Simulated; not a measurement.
# Molecular dynamics, with input and output: BSiH6OF (part 1 of 3)

BSiH6OF, computed with RKS BHLYP/def2-SVP.

It belongs to a series of runs on one base structure; here: dynamics from the highest image of the converged band. Figures and captions count atoms from 1; the log counts them from 0 in places.

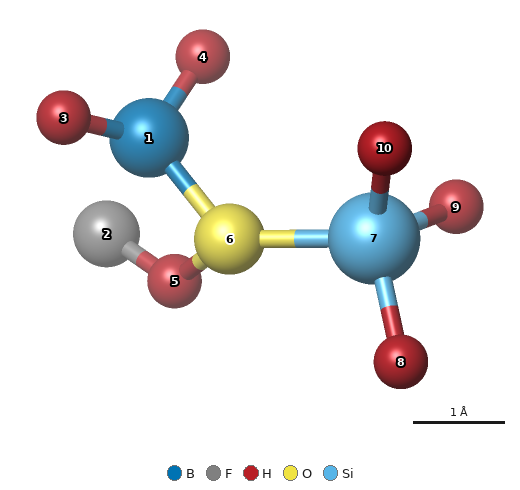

The input geometry (ball-and-stick view, seen at a tilt; atoms are numbered from 1 in the order of the input). Bond lengths as drawn: B–H 1.20 Å, B–O 1.51 Å, F–H 1.11 Å, H–O 1.25 Å, H–Si 1.47 to 1.48 Å and O–Si 1.68 Å.

### The input
```yaml
crystal:
  periodic: [false, false, false]
  atoms:
    - { symbol: B, position_ang: [-1.394911, 0.153663, -0.046456] }
    - { symbol: F, position_ang: [-1.713121, -1.430336, -0.107489] }
    - { symbol: H, position_ang: [-2.082819, 0.631878, 0.807652] }
    - { symbol: H, position_ang: [-1.412138, 0.588041, -1.164907] }
    - { symbol: H, position_ang: [-0.663512, -1.327682, 0.241133] }
    - { symbol: O, position_ang: [-0.027942, -0.26707, 0.429497] }
    - { symbol: Si, position_ang: [1.50326, 0.297905, 0.035335] }
    - { symbol: H, position_ang: [2.4581, -0.39877, 0.916565] }
    - { symbol: H, position_ang: [1.802098, -0.001412, -1.380853] }
    - { symbol: H, position_ang: [1.530986, 1.753685, 0.269423] }
basis:
  gaussian: { orbitals: def2-SVP }
hamiltonian:
  xc: { name: BHLYP }
md:
  timestep: 0.5
  n_steps: 200
  ensemble: nve
  temperature: 100.0
  initial_velocities: maxwell_boltzmann
  seed: 8908
```

Run as:
```bash
dft run input.yaml --threads 2 --pin off --max-ram 3072MiB --backend cpu --events-out ev --progress --plain --runs-dir out
```

### Output
```
Engine: dft, aarch64-unknown-linux-gnu
Functional definition: BHLYP
  parameter a = 0.5
  exchange = (1 - a)*b88_x + a*exact_x
  correlation = lyp_c
946 factors; integrals over basis functions are off by at most 4.0e-4 eV
mean field evaluation 1: about -13405.0349 eV, gradient 3.7e1 eV
mean field evaluation 2: about -13404.7884 eV, gradient 3.9e1 eV
mean field evaluation 4: about -13407.3555 eV, gradient 1.9e0 eV
mean field evaluation 8: about -13407.4213 eV, gradient 6.4e-2 eV
mean field evaluation 16: about -13407.4214 eV, gradient 1.8e-5 eV
mean field -13407.42135852 eV, -492.7136470490 hartree, gradient 1.8e-5 eV, S^2 0.000000; 0 other end points of the search recorded, 0 dependent functions left out
the calculation of the forces begins
reference -13407.42153400 eV, -492.7136534977 hartree; 21, 21 occupied and 69, 69 virtual orbitals, 946 factors
md step     0: t =     0.00 fs  T =   100.0 K  F+E_penalty+E_count = -13407.42135852 eV  E_kin = 0.103408 eV  conserved = -13407.31795052 eV  (25 SCF iters)
these checks for a lower state are left out or cut short: starts, cluster_reference, orbital_swaps, neighbouring_geometries, increment
946 factors; integrals over basis functions are off by at most 3.9e-4 eV
mean field -13407.41935941 eV, -492.7135735832 hartree, gradient 1.3e-5 eV, S^2 0.000000; 0 other end points of the search recorded, 0 dependent functions left out
the calculation of the forces begins
reference -13407.41953490 eV, -492.7135800322 hartree; 21, 21 occupied and 69, 69 virtual orbitals, 946 factors
md step     1: t =     0.50 fs  T =    98.1 K  F+E_penalty+E_count = -13407.41935941 eV  E_kin = 0.101433 eV  conserved = -13407.31792607 eV  (24 SCF iters)
[... from here on the SCF iterations and repeated set-up lines of each step are left out, up to the last step ...]
md step     2: t =     1.00 fs  T =    92.7 K  F+E_penalty+E_count = -13407.41375033 eV  E_kin = 0.095888 eV  conserved = -13407.31786199 eV  (24 SCF iters)
md step     3: t =     1.50 fs  T =    84.9 K  F+E_penalty+E_count = -13407.40553926 eV  E_kin = 0.087768 eV  conserved = -13407.31777165 eV  (24 SCF iters)
md step     4: t =     2.00 fs  T =    75.9 K  F+E_penalty+E_count = -13407.39615129 eV  E_kin = 0.078478 eV  conserved = -13407.31767321 eV  (24 SCF iters)
md step     5: t =     2.50 fs  T =    67.3 K  F+E_penalty+E_count = -13407.38714045 eV  E_kin = 0.069554 eV  conserved = -13407.31758620 eV  (24 SCF iters)
md step     6: t =     3.00 fs  T =    60.3 K  F+E_penalty+E_count = -13407.37988043 eV  E_kin = 0.062353 eV  conserved = -13407.31752770 eV  (24 SCF iters)
md step     7: t =     3.50 fs  T =    55.9 K  F+E_penalty+E_count = -13407.37529532 eV  E_kin = 0.057786 eV  conserved = -13407.31750897 eV  (24 SCF iters)
md step     8: t =     4.00 fs  T =    54.3 K  F+E_penalty+E_count = -13407.37368573 eV  E_kin = 0.056154 eV  conserved = -13407.31753177 eV  (25 SCF iters)
md step     9: t =     4.50 fs  T =    55.2 K  F+E_penalty+E_count = -13407.37469475 eV  E_kin = 0.057105 eV  conserved = -13407.31758936 eV  (24 SCF iters)
md step    10: t =     5.00 fs  T =    57.8 K  F+E_penalty+E_count = -13407.37741753 eV  E_kin = 0.059751 eV  conserved = -13407.31766698 eV  (24 SCF iters)
md step    11: t =     5.50 fs  T =    60.8 K  F+E_penalty+E_count = -13407.38063490 eV  E_kin = 0.062890 eV  conserved = -13407.31774536 eV  (24 SCF iters)
md step    12: t =     6.00 fs  T =    63.2 K  F+E_penalty+E_count = -13407.38311680 eV  E_kin = 0.065312 eV  conserved = -13407.31780499 eV  (24 SCF iters)
md step    13: t =     6.50 fs  T =    63.9 K  F+E_penalty+E_count = -13407.38392952 eV  E_kin = 0.066099 eV  conserved = -13407.31783063 eV  (24 SCF iters)
md step    14: t =     7.00 fs  T =    62.7 K  F+E_penalty+E_count = -13407.38267814 eV  E_kin = 0.064864 eV  conserved = -13407.31781425 eV  (24 SCF iters)
md step    15: t =     7.50 fs  T =    59.8 K  F+E_penalty+E_count = -13407.37962918 eV  E_kin = 0.061871 eV  conserved = -13407.31775806 eV  (24 SCF iters)
md step    16: t =     8.00 fs  T =    56.1 K  F+E_penalty+E_count = -13407.37567468 eV  E_kin = 0.058000 eV  conserved = -13407.31767456 eV  (32 SCF iters)
md step    17: t =     8.50 fs  T =    52.8 K  F+E_penalty+E_count = -13407.37213474 eV  E_kin = 0.054550 eV  conserved = -13407.31758424 eV  (32 SCF iters)
md step    18: t =     9.00 fs  T =    51.2 K  F+E_penalty+E_count = -13407.37043728 eV  E_kin = 0.052926 eV  conserved = -13407.31751079 eV  (32 SCF iters)
md step    19: t =     9.50 fs  T =    52.5 K  F+E_penalty+E_count = -13407.37175541 eV  E_kin = 0.054283 eV  conserved = -13407.31747211 eV  (26 SCF iters)
md step    20: t =    10.00 fs  T =    57.3 K  F+E_penalty+E_count = -13407.37671618 eV  E_kin = 0.059239 eV  conserved = -13407.31747755 eV  (32 SCF iters)
md step    21: t =    10.50 fs  T =    65.5 K  F+E_penalty+E_count = -13407.38526159 eV  E_kin = 0.067738 eV  conserved = -13407.31752319 eV  (32 SCF iters)
md step    22: t =    11.00 fs  T =    76.5 K  F+E_penalty+E_count = -13407.39670590 eV  E_kin = 0.079111 eV  conserved = -13407.31759493 eV  (33 SCF iters)
md step    23: t =    11.50 fs  T =    89.2 K  F+E_penalty+E_count = -13407.40995082 eV  E_kin = 0.092277 eV  conserved = -13407.31767404 eV  (32 SCF iters)
md step    24: t =    12.00 fs  T =   102.5 K  F+E_penalty+E_count = -13407.42377443 eV  E_kin = 0.106031 eV  conserved = -13407.31774348 eV  (32 SCF iters)
md step    25: t =    12.50 fs  T =   115.4 K  F+E_penalty+E_count = -13407.43709873 eV  E_kin = 0.119308 eV  conserved = -13407.31779121 eV  (32 SCF iters)
md step    26: t =    13.00 fs  T =   127.0 K  F+E_penalty+E_count = -13407.44917397 eV  E_kin = 0.131360 eV  conserved = -13407.31781386 eV  (32 SCF iters)
md step    27: t =    13.50 fs  T =   137.2 K  F+E_penalty+E_count = -13407.45964803 eV  E_kin = 0.141835 eV  conserved = -13407.31781279 eV  (33 SCF iters)
md step    28: t =    14.00 fs  T =   145.8 K  F+E_penalty+E_count = -13407.46854327 eV  E_kin = 0.150749 eV  conserved = -13407.31779386 eV  (32 SCF iters)
md step    29: t =    14.50 fs  T =   153.2 K  F+E_penalty+E_count = -13407.47616576 eV  E_kin = 0.158401 eV  conserved = -13407.31776466 eV  (32 SCF iters)
md step    30: t =    15.00 fs  T =   159.8 K  F+E_penalty+E_count = -13407.48298612 eV  E_kin = 0.165254 eV  conserved = -13407.31773242 eV  (32 SCF iters)
md step    31: t =    15.50 fs  T =   166.2 K  F+E_penalty+E_count = -13407.48952326 eV  E_kin = 0.171820 eV  conserved = -13407.31770319 eV  (32 SCF iters)
md step    32: t =    16.00 fs  T =   172.7 K  F+E_penalty+E_count = -13407.49624966 eV  E_kin = 0.178569 eV  conserved = -13407.31768099 eV  (32 SCF iters)
md step    33: t =    16.50 fs  T =   179.7 K  F+E_penalty+E_count = -13407.50352518 eV  E_kin = 0.185856 eV  conserved = -13407.31766883 eV  (32 SCF iters)
md step    34: t =    17.00 fs  T =   187.5 K  F+E_penalty+E_count = -13407.51155161 eV  E_kin = 0.193883 eV  conserved = -13407.31766838 eV  (32 SCF iters)
md step    35: t =    17.50 fs  T =   196.0 K  F+E_penalty+E_count = -13407.52034419 eV  E_kin = 0.202663 eV  conserved = -13407.31768079 eV  (32 SCF iters)
md step    36: t =    18.00 fs  T =   205.0 K  F+E_penalty+E_count = -13407.52971845 eV  E_kin = 0.212013 eV  conserved = -13407.31770531 eV  (26 SCF iters)
md step    37: t =    18.50 fs  T =   214.3 K  F+E_penalty+E_count = -13407.53930578 eV  E_kin = 0.221567 eV  conserved = -13407.31773840 eV  (32 SCF iters)
md step    38: t =    19.00 fs  T =   223.2 K  F+E_penalty+E_count = -13407.54860929 eV  E_kin = 0.230836 eV  conserved = -13407.31777373 eV  (32 SCF iters)
md step    39: t =    19.50 fs  T =   231.4 K  F+E_penalty+E_count = -13407.55709937 eV  E_kin = 0.239296 eV  conserved = -13407.31780385 eV  (32 SCF iters)
md step    40: t =    20.00 fs  T =   238.4 K  F+E_penalty+E_count = -13407.56432757 eV  E_kin = 0.246506 eV  conserved = -13407.31782180 eV  (31 SCF iters)
md step    41: t =    20.50 fs  T =   243.9 K  F+E_penalty+E_count = -13407.57002925 eV  E_kin = 0.252206 eV  conserved = -13407.31782370 eV  (31 SCF iters)
md step    42: t =    21.00 fs  T =   247.9 K  F+E_penalty+E_count = -13407.57418527 eV  E_kin = 0.256376 eV  conserved = -13407.31780902 eV  (31 SCF iters)
md step    43: t =    21.50 fs  T =   250.7 K  F+E_penalty+E_count = -13407.57703439 eV  E_kin = 0.259255 eV  conserved = -13407.31777980 eV  (31 SCF iters)
md step    44: t =    22.00 fs  T =   252.7 K  F+E_penalty+E_count = -13407.57904189 eV  E_kin = 0.261301 eV  conserved = -13407.31774072 eV  (31 SCF iters)
md step    45: t =    22.50 fs  T =   254.5 K  F+E_penalty+E_count = -13407.58082663 eV  E_kin = 0.263127 eV  conserved = -13407.31769924 eV  (31 SCF iters)
md step    46: t =    23.00 fs  T =   256.6 K  F+E_penalty+E_count = -13407.58304126 eV  E_kin = 0.265375 eV  conserved = -13407.31766641 eV  (31 SCF iters)
md step    47: t =    23.50 fs  T =   259.7 K  F+E_penalty+E_count = -13407.58620311 eV  E_kin = 0.268551 eV  conserved = -13407.31765253 eV  (31 SCF iters)
md step    48: t =    24.00 fs  T =   263.9 K  F+E_penalty+E_count = -13407.59052540 eV  E_kin = 0.272862 eV  conserved = -13407.31766375 eV  (31 SCF iters)
md step    49: t =    24.50 fs  T =   269.0 K  F+E_penalty+E_count = -13407.59583138 eV  E_kin = 0.278137 eV  conserved = -13407.31769479 eV  (31 SCF iters)
md step    50: t =    25.00 fs  T =   274.6 K  F+E_penalty+E_count = -13407.60164009 eV  E_kin = 0.283910 eV  conserved = -13407.31772984 eV  (31 SCF iters)
md step    51: t =    25.50 fs  T =   280.1 K  F+E_penalty+E_count = -13407.60741045 eV  E_kin = 0.289660 eV  conserved = -13407.31775066 eV  (31 SCF iters)
md step    52: t =    26.00 fs  T =   285.3 K  F+E_penalty+E_count = -13407.61282125 eV  E_kin = 0.295074 eV  conserved = -13407.31774716 eV  (31 SCF iters)
md step    53: t =    26.50 fs  T =   290.3 K  F+E_penalty+E_count = -13407.61792862 eV  E_kin = 0.300206 eV  conserved = -13407.31772257 eV  (26 SCF iters)
md step    54: t =    27.00 fs  T =   295.4 K  F+E_penalty+E_count = -13407.62311623 eV  E_kin = 0.305425 eV  conserved = -13407.31769168 eV  (31 SCF iters)
md step    55: t =    27.50 fs  T =   300.9 K  F+E_penalty+E_count = -13407.62886865 eV  E_kin = 0.311197 eV  conserved = -13407.31767204 eV  (31 SCF iters)
md step    56: t =    28.00 fs  T =   307.3 K  F+E_penalty+E_count = -13407.63549121 eV  E_kin = 0.317813 eV  conserved = -13407.31767786 eV  (31 SCF iters)
md step    57: t =    28.50 fs  T =   314.5 K  F+E_penalty+E_count = -13407.64290085 eV  E_kin = 0.325190 eV  conserved = -13407.31771071 eV  (32 SCF iters)
md step    58: t =    29.00 fs  T =   321.9 K  F+E_penalty+E_count = -13407.65059424 eV  E_kin = 0.332834 eV  conserved = -13407.31776033 eV  (31 SCF iters)
md step    59: t =    29.50 fs  T =   328.8 K  F+E_penalty+E_count = -13407.65780996 eV  E_kin = 0.340003 eV  conserved = -13407.31780694 eV  (31 SCF iters)
md step    60: t =    30.00 fs  T =   334.6 K  F+E_penalty+E_count = -13407.66383734 eV  E_kin = 0.346008 eV  conserved = -13407.31782949 eV  (31 SCF iters)
md step    61: t =    30.50 fs  T =   339.0 K  F+E_penalty+E_count = -13407.66834408 eV  E_kin = 0.350528 eV  conserved = -13407.31781577 eV  (31 SCF iters)
md step    62: t =    31.00 fs  T =   342.1 K  F+E_penalty+E_count = -13407.67156117 eV  E_kin = 0.353791 eV  conserved = -13407.31777048 eV  (31 SCF iters)
md step    63: t =    31.50 fs  T =   344.7 K  F+E_penalty+E_count = -13407.67420278 eV  E_kin = 0.356487 eV  conserved = -13407.31771563 eV  (23 SCF iters)
md step    64: t =    32.00 fs  T =   347.6 K  F+E_penalty+E_count = -13407.67713011 eV  E_kin = 0.359452 eV  conserved = -13407.31767791 eV  (23 SCF iters)
md step    65: t =    32.50 fs  T =   351.3 K  F+E_penalty+E_count = -13407.68094242 eV  E_kin = 0.363270 eV  conserved = -13407.31767267 eV  (23 SCF iters)
md step    66: t =    33.00 fs  T =   355.9 K  F+E_penalty+E_count = -13407.68574099 eV  E_kin = 0.368046 eV  conserved = -13407.31769480 eV  (23 SCF iters)
md step    67: t =    33.50 fs  T =   361.2 K  F+E_penalty+E_count = -13407.69119927 eV  E_kin = 0.373474 eV  conserved = -13407.31772512 eV  (23 SCF iters)
md step    68: t =    34.00 fs  T =   366.6 K  F+E_penalty+E_count = -13407.69684915 eV  E_kin = 0.379104 eV  conserved = -13407.31774552 eV  (23 SCF iters)
md step    69: t =    34.50 fs  T =   371.9 K  F+E_penalty+E_count = -13407.70235743 eV  E_kin = 0.384607 eV  conserved = -13407.31775042 eV  (23 SCF iters)
md step    70: t =    35.00 fs  T =   377.0 K  F+E_penalty+E_count = -13407.70761645 eV  E_kin = 0.389869 eV  conserved = -13407.31774759 eV  (24 SCF iters)
md step    71: t =    35.50 fs  T =   381.9 K  F+E_penalty+E_count = -13407.71263492 eV  E_kin = 0.394885 eV  conserved = -13407.31774947 eV  (25 SCF iters)
md step    72: t =    36.00 fs  T =   386.4 K  F+E_penalty+E_count = -13407.71735046 eV  E_kin = 0.399587 eV  conserved = -13407.31776381 eV  (25 SCF iters)
md step    73: t =    36.50 fs  T =   390.4 K  F+E_penalty+E_count = -13407.72150791 eV  E_kin = 0.403719 eV  conserved = -13407.31778885 eV  (27 SCF iters)
md step    74: t =    37.00 fs  T =   393.5 K  F+E_penalty+E_count = -13407.72468833 eV  E_kin = 0.406875 eV  conserved = -13407.31781296 eV  (25 SCF iters)
md step    75: t =    37.50 fs  T =   395.2 K  F+E_penalty+E_count = -13407.72649391 eV  E_kin = 0.408674 eV  conserved = -13407.31781951 eV  (25 SCF iters)
md step    76: t =    38.00 fs  T =   395.5 K  F+E_penalty+E_count = -13407.72681714 eV  E_kin = 0.409025 eV  conserved = -13407.31779236 eV  (25 SCF iters)
md step    77: t =    38.50 fs  T =   394.9 K  F+E_penalty+E_count = -13407.72607928 eV  E_kin = 0.408351 eV  conserved = -13407.31772800 eV  (25 SCF iters)
md step    78: t =    39.00 fs  T =   394.2 K  F+E_penalty+E_count = -13407.72528328 eV  E_kin = 0.407643 eV  conserved = -13407.31764071 eV  (25 SCF iters)
md step    79: t =    39.50 fs  T =   394.8 K  F+E_penalty+E_count = -13407.72578598 eV  E_kin = 0.408225 eV  conserved = -13407.31756073 eV  (25 SCF iters)
md step    80: t =    40.00 fs  T =   397.7 K  F+E_penalty+E_count = -13407.72882404 eV  E_kin = 0.411303 eV  conserved = -13407.31752151 eV  (23 SCF iters)
md step    81: t =    40.50 fs  T =   403.7 K  F+E_penalty+E_count = -13407.73500222 eV  E_kin = 0.417462 eV  conserved = -13407.31754024 eV  (24 SCF iters)
md step    82: t =    41.00 fs  T =   412.4 K  F+E_penalty+E_count = -13407.74403005 eV  E_kin = 0.426422 eV  conserved = -13407.31760761 eV  (23 SCF iters)
md step    83: t =    41.50 fs  T =   422.8 K  F+E_penalty+E_count = -13407.75485939 eV  E_kin = 0.437165 eV  conserved = -13407.31769446 eV  (24 SCF iters)
md step    84: t =    42.00 fs  T =   433.6 K  F+E_penalty+E_count = -13407.76612560 eV  E_kin = 0.448354 eV  conserved = -13407.31777138 eV  (24 SCF iters)
md step    85: t =    42.50 fs  T =   443.7 K  F+E_penalty+E_count = -13407.77661760 eV  E_kin = 0.458797 eV  conserved = -13407.31782064 eV  (24 SCF iters)
md step    86: t =    43.00 fs  T =   452.3 K  F+E_penalty+E_count = -13407.78555629 eV  E_kin = 0.467715 eV  conserved = -13407.31784135 eV  (24 SCF iters)
md step    87: t =    43.50 fs  T =   459.1 K  F+E_penalty+E_count = -13407.79261653 eV  E_kin = 0.474774 eV  conserved = -13407.31784280 eV  (25 SCF iters)
md step    88: t =    44.00 fs  T =   464.1 K  F+E_penalty+E_count = -13407.79778876 eV  E_kin = 0.479954 eV  conserved = -13407.31783459 eV  (25 SCF iters)
md step    89: t =    44.50 fs  T =   467.5 K  F+E_penalty+E_count = -13407.80122365 eV  E_kin = 0.483402 eV  conserved = -13407.31782125 eV  (25 SCF iters)
md step    90: t =    45.00 fs  T =   469.4 K  F+E_penalty+E_count = -13407.80315684 eV  E_kin = 0.485356 eV  conserved = -13407.31780042 eV  (24 SCF iters)
md step    91: t =    45.50 fs  T =   470.1 K  F+E_penalty+E_count = -13407.80393831 eV  E_kin = 0.486172 eV  conserved = -13407.31776669 eV  (26 SCF iters)
md step    92: t =    46.00 fs  T =   470.4 K  F+E_penalty+E_count = -13407.80411459 eV  E_kin = 0.486397 eV  conserved = -13407.31771733 eV  (26 SCF iters)
md step    93: t =    46.50 fs  T =   470.8 K  F+E_penalty+E_count = -13407.80446541 eV  E_kin = 0.486806 eV  conserved = -13407.31765960 eV  (26 SCF iters)
md step    94: t =    47.00 fs  T =   472.2 K  F+E_penalty+E_count = -13407.80588627 eV  E_kin = 0.488273 eV  conserved = -13407.31761358 eV  (26 SCF iters)
md step    95: t =    47.50 fs  T =   475.3 K  F+E_penalty+E_count = -13407.80907550 eV  E_kin = 0.491469 eV  conserved = -13407.31760605 eV  (27 SCF iters)
md step    96: t =    48.00 fs  T =   480.1 K  F+E_penalty+E_count = -13407.81412525 eV  E_kin = 0.496471 eV  conserved = -13407.31765468 eV  (25 SCF iters)
md step    97: t =    48.50 fs  T =   485.9 K  F+E_penalty+E_count = -13407.82025617 eV  E_kin = 0.502504 eV  conserved = -13407.31775247 eV  (24 SCF iters)
md step    98: t =    49.00 fs  T =   491.3 K  F+E_penalty+E_count = -13407.82593076 eV  E_kin = 0.508065 eV  conserved = -13407.31786560 eV  (25 SCF iters)
md step    99: t =    49.50 fs  T =   494.6 K  F+E_penalty+E_count = -13407.82937513 eV  E_kin = 0.511426 eV  conserved = -13407.31794915 eV  (33 SCF iters)
md step   100: t =    50.00 fs  T =   494.4 K  F+E_penalty+E_count = -13407.82926822 eV  E_kin = 0.511297 eV  conserved = -13407.31797112 eV  (33 SCF iters)
md step   101: t =    50.50 fs  T =   490.6 K  F+E_penalty+E_count = -13407.82524143 eV  E_kin = 0.507315 eV  conserved = -13407.31792664 eV  (33 SCF iters)
md step   102: t =    51.00 fs  T =   483.6 K  F+E_penalty+E_count = -13407.81796334 eV  E_kin = 0.500127 eV  conserved = -13407.31783651 eV  (33 SCF iters)
md step   103: t =    51.50 fs  T =   474.9 K  F+E_penalty+E_count = -13407.80882568 eV  E_kin = 0.491091 eV  conserved = -13407.31773418 eV  (25 SCF iters)
md step   104: t =    52.00 fs  T =   465.9 K  F+E_penalty+E_count = -13407.79942707 eV  E_kin = 0.481777 eV  conserved = -13407.31765036 eV  (25 SCF iters)
md step   105: t =    52.50 fs  T =   457.9 K  F+E_penalty+E_count = -13407.79109240 eV  E_kin = 0.473491 eV  conserved = -13407.31760127 eV  (25 SCF iters)
md step   106: t =    53.00 fs  T =   451.6 K  F+E_penalty+E_count = -13407.78460359 eV  E_kin = 0.467016 eV  conserved = -13407.31758714 eV  (25 SCF iters)
```

The BHLYP/def2-SVP dynamics run behind this (10 atoms in its input) took 5 min on 2 threads of Arm Neoverse V2, with a peak memory of 0.17 GiB. The host was shared, and the program was a development build.
